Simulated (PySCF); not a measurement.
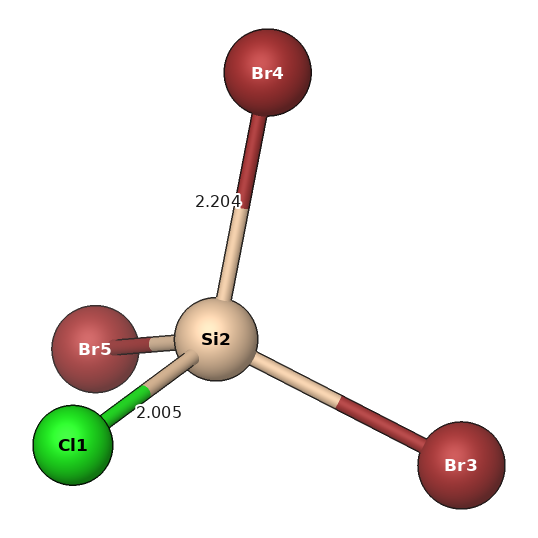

Bond lengths are marked in Å; every bond is drawn as one stick. The geometry was computed by an optimisation with GFN2-xTB. No frequency run is at hand to confirm it as a minimum.

Which of the marked bonds are single, double, triple or aromatic?

Cl1–Si2 single; Si2–Br4 single.

Give the structure as SMILES.

Cl[Si](Br)(Br)Br

The TDDFT wB97X-D/def2-SVPD run behind this (5 atoms in its input) needed 41 s of wall time on one thread (processor not recorded).
